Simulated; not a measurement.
Molecular dynamics of SnH$_{4}$Cl$_{2}$ (part 1 of 3)

System: SnH$_{4}$Cl$_{2}$.
Method: RKS PBE/def2-SVP.

It belongs to a series of runs on one base structure; here: dynamics from the highest image of the converged band. Figures and captions count atoms from 1; the log counts them from 0 in places.

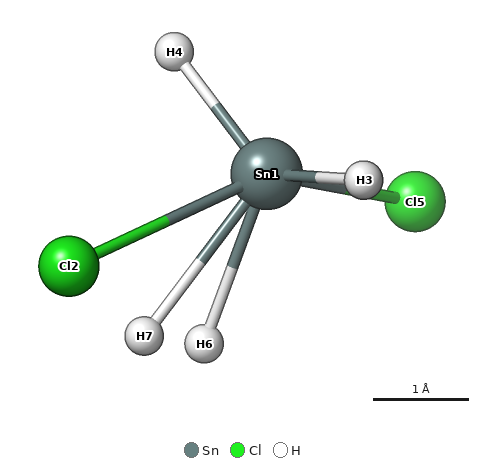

Figure 1. The structure as given in the input (ball-and-stick view, seen at a tilt; atoms are numbered from 1 in the order of the input). Sticks mark near contacts. Bond lengths as drawn: Cl–Sn 2.40 to 2.72 Å and H–Sn 1.71 to 2.14 Å.

The input:
```yaml
crystal:
  periodic: [false, false, false]
  atoms:
    - { symbol: Sn, position_ang: [0.103965, -0.201972, -0.063036] }
    - { symbol: Cl, position_ang: [0.977856, 0.13857, 2.493595] }
    - { symbol: H, position_ang: [1.684559, 0.068049, -0.660618] }
    - { symbol: H, position_ang: [-1.16568, 0.914637, 0.200613] }
    - { symbol: Cl, position_ang: [-0.832372, -1.646045, -1.742811] }
    - { symbol: H, position_ang: [-0.027793, -1.816594, 1.089804] }
    - { symbol: H, position_ang: [0.340667, -1.276143, 1.777154] }
basis:
  gaussian: { orbitals: def2-SVP }
hamiltonian:
  xc: pbe
md:
  timestep: 0.5
  n_steps: 200
  ensemble: nve
  temperature: 100.0
  initial_velocities: maxwell_boltzmann
  seed: 7306
```

Launched with:
```bash
dft run input.yaml --threads 1 --pin off --max-ram 2048MiB --backend cpu --events-out ev --progress --plain --runs-dir out
```

Output:
```
Engine: dft, aarch64-unknown-linux-gnu
Functional definition: PBE
  parameter kappa = 0.804
  parameter beta = 0.06672455060314922
  exchange = pbe_x(kappa = kappa, mu = beta*pi^2/3)
  correlation = pbe_c(beta = beta)
913 factors; their error is unknown
mean field evaluation 1: about -30921.6763 eV, gradient 2.1e1 eV
mean field evaluation 2: about -30919.8181 eV, gradient 3.3e1 eV
mean field evaluation 4: about -30922.9118 eV, gradient 1.5e0 eV
mean field evaluation 8: about -30922.9199 eV, gradient 3.4e-2 eV
mean field evaluation 16: about -30922.8887 eV, gradient 4.8e-5 eV
mean field -30922.88867966 eV, -1136.3951986907 hartree, gradient 4.8e-5 eV, S^2 0.000000; 0 other end points of the search recorded, 0 dependent functions left out
the calculation of the forces begins
reference -30922.88871587 eV, -1136.3952000215 hartree; 30, 30 occupied and 52, 52 virtual orbitals, 913 factors
md step     0: t =     0.00 fs  T =   100.0 K  F+E_penalty+E_count = -30922.88867966 eV  E_kin = 0.064630 eV  conserved = -30922.82404966 eV  (24 SCF iters)
these checks for a lower state are left out or cut short: starts, cluster_reference, orbital_swaps, neighbouring_geometries, increment
913 factors; their error is unknown
mean field -30922.88833819 eV, -1136.3951861418 hartree, gradient 1.3e-5 eV, S^2 0.000000; 0 other end points of the search recorded, 0 dependent functions left out
the calculation of the forces begins
reference -30922.88837443 eV, -1136.3951874737 hartree; 30, 30 occupied and 52, 52 virtual orbitals, 913 factors
md step     1: t =     0.50 fs  T =    99.5 K  F+E_penalty+E_count = -30922.88833819 eV  E_kin = 0.064298 eV  conserved = -30922.82404029 eV  (27 SCF iters)
[... from here on the SCF iterations and repeated set-up lines of each step are left out, up to the last step ...]
md step     2: t =     1.00 fs  T =    98.1 K  F+E_penalty+E_count = -30922.88741311 eV  E_kin = 0.063386 eV  conserved = -30922.82402672 eV  (27 SCF iters)
md step     3: t =     1.50 fs  T =    96.1 K  F+E_penalty+E_count = -30922.88609935 eV  E_kin = 0.062089 eV  conserved = -30922.82401082 eV  (27 SCF iters)
md step     4: t =     2.00 fs  T =    93.8 K  F+E_penalty+E_count = -30922.88463314 eV  E_kin = 0.060639 eV  conserved = -30922.82399460 eV  (27 SCF iters)
md step     5: t =     2.50 fs  T =    91.7 K  F+E_penalty+E_count = -30922.88326215 eV  E_kin = 0.059283 eV  conserved = -30922.82397955 eV  (27 SCF iters)
md step     6: t =     3.00 fs  T =    90.1 K  F+E_penalty+E_count = -30922.88222168 eV  E_kin = 0.058255 eV  conserved = -30922.82396676 eV  (27 SCF iters)
md step     7: t =     3.50 fs  T =    89.4 K  F+E_penalty+E_count = -30922.88171635 eV  E_kin = 0.057760 eV  conserved = -30922.82395663 eV  (27 SCF iters)
md step     8: t =     4.00 fs  T =    89.7 K  F+E_penalty+E_count = -30922.88190906 eV  E_kin = 0.057959 eV  conserved = -30922.82394971 eV  (27 SCF iters)
md step     9: t =     4.50 fs  T =    91.2 K  F+E_penalty+E_count = -30922.88291394 eV  E_kin = 0.058968 eV  conserved = -30922.82394606 eV  (27 SCF iters)
md step    10: t =     5.00 fs  T =    94.2 K  F+E_penalty+E_count = -30922.88479506 eV  E_kin = 0.060850 eV  conserved = -30922.82394539 eV  (27 SCF iters)
md step    11: t =     5.50 fs  T =    98.4 K  F+E_penalty+E_count = -30922.88756977 eV  E_kin = 0.063622 eV  conserved = -30922.82394739 eV  (27 SCF iters)
md step    12: t =     6.00 fs  T =   104.1 K  F+E_penalty+E_count = -30922.89121518 eV  E_kin = 0.067264 eV  conserved = -30922.82395139 eV  (27 SCF iters)
md step    13: t =     6.50 fs  T =   111.0 K  F+E_penalty+E_count = -30922.89567816 eV  E_kin = 0.071721 eV  conserved = -30922.82395667 eV  (27 SCF iters)
md step    14: t =     7.00 fs  T =   119.0 K  F+E_penalty+E_count = -30922.90088721 eV  E_kin = 0.076925 eV  conserved = -30922.82396270 eV  (27 SCF iters)
md step    15: t =     7.50 fs  T =   128.1 K  F+E_penalty+E_count = -30922.90676391 eV  E_kin = 0.082795 eV  conserved = -30922.82396843 eV  (27 SCF iters)
md step    16: t =     8.00 fs  T =   138.1 K  F+E_penalty+E_count = -30922.91323537 eV  E_kin = 0.089262 eV  conserved = -30922.82397341 eV  (27 SCF iters)
md step    17: t =     8.50 fs  T =   148.9 K  F+E_penalty+E_count = -30922.92024243 eV  E_kin = 0.096265 eV  conserved = -30922.82397757 eV  (24 SCF iters)
md step    18: t =     9.00 fs  T =   160.5 K  F+E_penalty+E_count = -30922.92774387 eV  E_kin = 0.103762 eV  conserved = -30922.82398139 eV  (27 SCF iters)
md step    19: t =     9.50 fs  T =   172.9 K  F+E_penalty+E_count = -30922.93571320 eV  E_kin = 0.111728 eV  conserved = -30922.82398524 eV  (27 SCF iters)
md step    20: t =    10.00 fs  T =   185.9 K  F+E_penalty+E_count = -30922.94412979 eV  E_kin = 0.120139 eV  conserved = -30922.82399045 eV  (27 SCF iters)
md step    21: t =    10.50 fs  T =   199.5 K  F+E_penalty+E_count = -30922.95296044 eV  E_kin = 0.128961 eV  conserved = -30922.82399897 eV  (27 SCF iters)
md step    22: t =    11.00 fs  T =   213.7 K  F+E_penalty+E_count = -30922.96213418 eV  E_kin = 0.138121 eV  conserved = -30922.82401313 eV  (27 SCF iters)
md step    23: t =    11.50 fs  T =   228.2 K  F+E_penalty+E_count = -30922.97151148 eV  E_kin = 0.147477 eV  conserved = -30922.82403477 eV  (27 SCF iters)
md step    24: t =    12.00 fs  T =   242.6 K  F+E_penalty+E_count = -30922.98085517 eV  E_kin = 0.156789 eV  conserved = -30922.82406616 eV  (27 SCF iters)
md step    25: t =    12.50 fs  T =   256.4 K  F+E_penalty+E_count = -30922.98980509 eV  E_kin = 0.165697 eV  conserved = -30922.82410779 eV  (26 SCF iters)
md step    26: t =    13.00 fs  T =   268.8 K  F+E_penalty+E_count = -30922.99787229 eV  E_kin = 0.173714 eV  conserved = -30922.82415819 eV  (26 SCF iters)
md step    27: t =    13.50 fs  T =   278.9 K  F+E_penalty+E_count = -30923.00446449 eV  E_kin = 0.180252 eV  conserved = -30922.82421253 eV  (26 SCF iters)
md step    28: t =    14.00 fs  T =   285.8 K  F+E_penalty+E_count = -30923.00896177 eV  E_kin = 0.184700 eV  conserved = -30922.82426194 eV  (26 SCF iters)
md step    29: t =    14.50 fs  T =   288.7 K  F+E_penalty+E_count = -30923.01085537 eV  E_kin = 0.186562 eV  conserved = -30922.82429305 eV  (25 SCF iters)
md step    30: t =    15.00 fs  T =   287.3 K  F+E_penalty+E_count = -30923.00994723 eV  E_kin = 0.185657 eV  conserved = -30922.82428977 eV  (25 SCF iters)
md step    31: t =    15.50 fs  T =   282.1 K  F+E_penalty+E_count = -30923.00657502 eV  E_kin = 0.182335 eV  conserved = -30922.82423966 eV  (26 SCF iters)
md step    32: t =    16.00 fs  T =   274.9 K  F+E_penalty+E_count = -30923.00177757 eV  E_kin = 0.177637 eV  conserved = -30922.82414075 eV  (25 SCF iters)
md step    33: t =    16.50 fs  T =   268.1 K  F+E_penalty+E_count = -30922.99729151 eV  E_kin = 0.173282 eV  conserved = -30922.82400943 eV  (26 SCF iters)
md step    34: t =    17.00 fs  T =   265.2 K  F+E_penalty+E_count = -30922.99528208 eV  E_kin = 0.171402 eV  conserved = -30922.82387992 eV  (26 SCF iters)
md step    35: t =    17.50 fs  T =   269.3 K  F+E_penalty+E_count = -30922.99781574 eV  E_kin = 0.174021 eV  conserved = -30922.82379447 eV  (26 SCF iters)
md step    36: t =    18.00 fs  T =   282.3 K  F+E_penalty+E_count = -30923.00622795 eV  E_kin = 0.182442 eV  conserved = -30922.82378564 eV  (24 SCF iters)
md step    37: t =    18.50 fs  T =   304.5 K  F+E_penalty+E_count = -30923.02064694 eV  E_kin = 0.196787 eV  conserved = -30922.82386033 eV  (26 SCF iters)
md step    38: t =    19.00 fs  T =   334.1 K  F+E_penalty+E_count = -30923.03990119 eV  E_kin = 0.215905 eV  conserved = -30922.82399655 eV  (26 SCF iters)
md step    39: t =    19.50 fs  T =   367.8 K  F+E_penalty+E_count = -30923.06185719 eV  E_kin = 0.237703 eV  conserved = -30922.82415439 eV  (27 SCF iters)
md step    40: t =    20.00 fs  T =   401.9 K  F+E_penalty+E_count = -30923.08402686 eV  E_kin = 0.259733 eV  conserved = -30922.82429388 eV  (27 SCF iters)
md step    41: t =    20.50 fs  T =   432.9 K  F+E_penalty+E_count = -30923.10418403 eV  E_kin = 0.279796 eV  conserved = -30922.82438809 eV  (27 SCF iters)
md step    42: t =    21.00 fs  T =   458.5 K  F+E_penalty+E_count = -30923.12078630 eV  E_kin = 0.296358 eV  conserved = -30922.82442837 eV  (27 SCF iters)
md step    43: t =    21.50 fs  T =   477.7 K  F+E_penalty+E_count = -30923.13312838 eV  E_kin = 0.308709 eV  conserved = -30922.82441949 eV  (26 SCF iters)
md step    44: t =    22.00 fs  T =   490.3 K  F+E_penalty+E_count = -30923.14127849 eV  E_kin = 0.316904 eV  conserved = -30922.82437424 eV  (27 SCF iters)
md step    45: t =    22.50 fs  T =   497.6 K  F+E_penalty+E_count = -30923.14588992 eV  E_kin = 0.321583 eV  conserved = -30922.82430692 eV  (27 SCF iters)
md step    46: t =    23.00 fs  T =   500.9 K  F+E_penalty+E_count = -30923.14797801 eV  E_kin = 0.323748 eV  conserved = -30922.82423046 eV  (27 SCF iters)
md step    47: t =    23.50 fs  T =   502.2 K  F+E_penalty+E_count = -30923.14871284 eV  E_kin = 0.324557 eV  conserved = -30922.82415554 eV  (27 SCF iters)
md step    48: t =    24.00 fs  T =   503.1 K  F+E_penalty+E_count = -30923.14924624 eV  E_kin = 0.325156 eV  conserved = -30922.82409042 eV  (27 SCF iters)
md step    49: t =    24.50 fs  T =   505.2 K  F+E_penalty+E_count = -30923.15057350 eV  E_kin = 0.326531 eV  conserved = -30922.82404228 eV  (27 SCF iters)
md step    50: t =    25.00 fs  T =   509.7 K  F+E_penalty+E_count = -30923.15341950 eV  E_kin = 0.329402 eV  conserved = -30922.82401725 eV  (27 SCF iters)
md step    51: t =    25.50 fs  T =   517.0 K  F+E_penalty+E_count = -30923.15814554 eV  E_kin = 0.334125 eV  conserved = -30922.82402008 eV  (27 SCF iters)
md step    52: t =    26.00 fs  T =   527.0 K  F+E_penalty+E_count = -30923.16468082 eV  E_kin = 0.340628 eV  conserved = -30922.82405275 eV  (27 SCF iters)
md step    53: t =    26.50 fs  T =   539.0 K  F+E_penalty+E_count = -30923.17249729 eV  E_kin = 0.348384 eV  conserved = -30922.82411353 eV  (27 SCF iters)
md step    54: t =    27.00 fs  T =   551.5 K  F+E_penalty+E_count = -30923.18065647 eV  E_kin = 0.356463 eV  conserved = -30922.82419333 eV  (24 SCF iters)
md step    55: t =    27.50 fs  T =   562.7 K  F+E_penalty+E_count = -30923.18797119 eV  E_kin = 0.363698 eV  conserved = -30922.82427355 eV  (26 SCF iters)
md step    56: t =    28.00 fs  T =   570.9 K  F+E_penalty+E_count = -30923.19330971 eV  E_kin = 0.368984 eV  conserved = -30922.82432542 eV  (26 SCF iters)
md step    57: t =    28.50 fs  T =   575.1 K  F+E_penalty+E_count = -30923.19603183 eV  E_kin = 0.371714 eV  conserved = -30922.82431814 eV  (26 SCF iters)
md step    58: t =    29.00 fs  T =   575.9 K  F+E_penalty+E_count = -30923.19644840 eV  E_kin = 0.372218 eV  conserved = -30922.82423074 eV  (26 SCF iters)
md step    59: t =    29.50 fs  T =   575.6 K  F+E_penalty+E_count = -30923.19610280 eV  E_kin = 0.372032 eV  conserved = -30922.82407030 eV  (26 SCF iters)
md step    60: t =    30.00 fs  T =   578.3 K  F+E_penalty+E_count = -30923.19761571 eV  E_kin = 0.373733 eV  conserved = -30922.82388302 eV  (26 SCF iters)
md step    61: t =    30.50 fs  T =   588.3 K  F+E_penalty+E_count = -30923.20394867 eV  E_kin = 0.380204 eV  conserved = -30922.82374487 eV  (26 SCF iters)
md step    62: t =    31.00 fs  T =   608.9 K  F+E_penalty+E_count = -30923.21724470 eV  E_kin = 0.393516 eV  conserved = -30922.82372821 eV  (26 SCF iters)
md step    63: t =    31.50 fs  T =   640.4 K  F+E_penalty+E_count = -30923.23774828 eV  E_kin = 0.413887 eV  conserved = -30922.82386081 eV  (26 SCF iters)
md step    64: t =    32.00 fs  T =   679.7 K  F+E_penalty+E_count = -30923.26339993 eV  E_kin = 0.439292 eV  conserved = -30922.82410789 eV  (25 SCF iters)
md step    65: t =    32.50 fs  T =   721.0 K  F+E_penalty+E_count = -30923.29037423 eV  E_kin = 0.465986 eV  conserved = -30922.82438834 eV  (26 SCF iters)
md step    66: t =    33.00 fs  T =   757.7 K  F+E_penalty+E_count = -30923.31430677 eV  E_kin = 0.489690 eV  conserved = -30922.82461722 eV  (24 SCF iters)
md step    67: t =    33.50 fs  T =   784.3 K  F+E_penalty+E_count = -30923.33160794 eV  E_kin = 0.506870 eV  conserved = -30922.82473844 eV  (24 SCF iters)
md step    68: t =    34.00 fs  T =   797.8 K  F+E_penalty+E_count = -30923.34035013 eV  E_kin = 0.515613 eV  conserved = -30922.82473683 eV  (24 SCF iters)
md step    69: t =    34.50 fs  T =   798.2 K  F+E_penalty+E_count = -30923.34053727 eV  E_kin = 0.515908 eV  conserved = -30922.82462907 eV  (24 SCF iters)
md step    70: t =    35.00 fs  T =   788.2 K  F+E_penalty+E_count = -30923.33386996 eV  E_kin = 0.509422 eV  conserved = -30922.82444810 eV  (24 SCF iters)
md step    71: t =    35.50 fs  T =   772.1 K  F+E_penalty+E_count = -30923.32323320 eV  E_kin = 0.499001 eV  conserved = -30922.82423190 eV  (26 SCF iters)
md step    72: t =    36.00 fs  T =   755.2 K  F+E_penalty+E_count = -30923.31209119 eV  E_kin = 0.488074 eV  conserved = -30922.82401681 eV  (26 SCF iters)
md step    73: t =    36.50 fs  T =   742.8 K  F+E_penalty+E_count = -30923.30388905 eV  E_kin = 0.480052 eV  conserved = -30922.82383704 eV  (24 SCF iters)
md step    74: t =    37.00 fs  T =   739.2 K  F+E_penalty+E_count = -30923.30149273 eV  E_kin = 0.477769 eV  conserved = -30922.82372361 eV  (26 SCF iters)
md step    75: t =    37.50 fs  T =   747.3 K  F+E_penalty+E_count = -30923.30669405 eV  E_kin = 0.482993 eV  conserved = -30922.82370072 eV  (26 SCF iters)
md step    76: t =    38.00 fs  T =   767.5 K  F+E_penalty+E_count = -30923.31983871 eV  E_kin = 0.496059 eV  conserved = -30922.82377954 eV  (24 SCF iters)
md step    77: t =    38.50 fs  T =   798.0 K  F+E_penalty+E_count = -30923.33967062 eV  E_kin = 0.515719 eV  conserved = -30922.82395152 eV  (24 SCF iters)
md step    78: t =    39.00 fs  T =   834.5 K  F+E_penalty+E_count = -30923.36349097 eV  E_kin = 0.539307 eV  conserved = -30922.82418420 eV  (24 SCF iters)
md step    79: t =    39.50 fs  T =   871.5 K  F+E_penalty+E_count = -30923.38768788 eV  E_kin = 0.563265 eV  conserved = -30922.82442277 eV  (24 SCF iters)
md step    80: t =    40.00 fs  T =   903.6 K  F+E_penalty+E_count = -30923.40859956 eV  E_kin = 0.583999 eV  conserved = -30922.82460069 eV  (24 SCF iters)
md step    81: t =    40.50 fs  T =   926.6 K  F+E_penalty+E_count = -30923.42353844 eV  E_kin = 0.598879 eV  conserved = -30922.82465969 eV  (24 SCF iters)
md step    82: t =    41.00 fs  T =   939.3 K  F+E_penalty+E_count = -30923.43166292 eV  E_kin = 0.607087 eV  conserved = -30922.82457620 eV  (23 SCF iters)
md step    83: t =    41.50 fs  T =   943.7 K  F+E_penalty+E_count = -30923.43430347 eV  E_kin = 0.609922 eV  conserved = -30922.82438141 eV  (23 SCF iters)
md step    84: t =    42.00 fs  T =   944.3 K  F+E_penalty+E_count = -30923.43445294 eV  E_kin = 0.610294 eV  conserved = -30922.82415919 eV  (25 SCF iters)
md step    85: t =    42.50 fs  T =   946.1 K  F+E_penalty+E_count = -30923.43548048 eV  E_kin = 0.611470 eV  conserved = -30922.82401075 eV  (25 SCF iters)
md step    86: t =    43.00 fs  T =   952.5 K  F+E_penalty+E_count = -30923.43961097 eV  E_kin = 0.615611 eV  conserved = -30922.82400013 eV  (25 SCF iters)
md step    87: t =    43.50 fs  T =   963.7 K  F+E_penalty+E_count = -30923.44696852 eV  E_kin = 0.622850 eV  conserved = -30922.82411816 eV  (25 SCF iters)
md step    88: t =    44.00 fs  T =   977.0 K  F+E_penalty+E_count = -30923.45570990 eV  E_kin = 0.631418 eV  conserved = -30922.82429217 eV  (25 SCF iters)
md step    89: t =    44.50 fs  T =   988.2 K  F+E_penalty+E_count = -30923.46310935 eV  E_kin = 0.638677 eV  conserved = -30922.82443226 eV  (25 SCF iters)
md step    90: t =    45.00 fs  T =   994.0 K  F+E_penalty+E_count = -30923.46692187 eV  E_kin = 0.642444 eV  conserved = -30922.82447817 eV  (25 SCF iters)
```

The PBE/def2-SVP dynamics run behind this (7 atoms in its input) needed 7.8 min on one thread of Arm Neoverse V1, with a peak memory of 0.14 GiB. The host was shared with other jobs. The program was a development build.
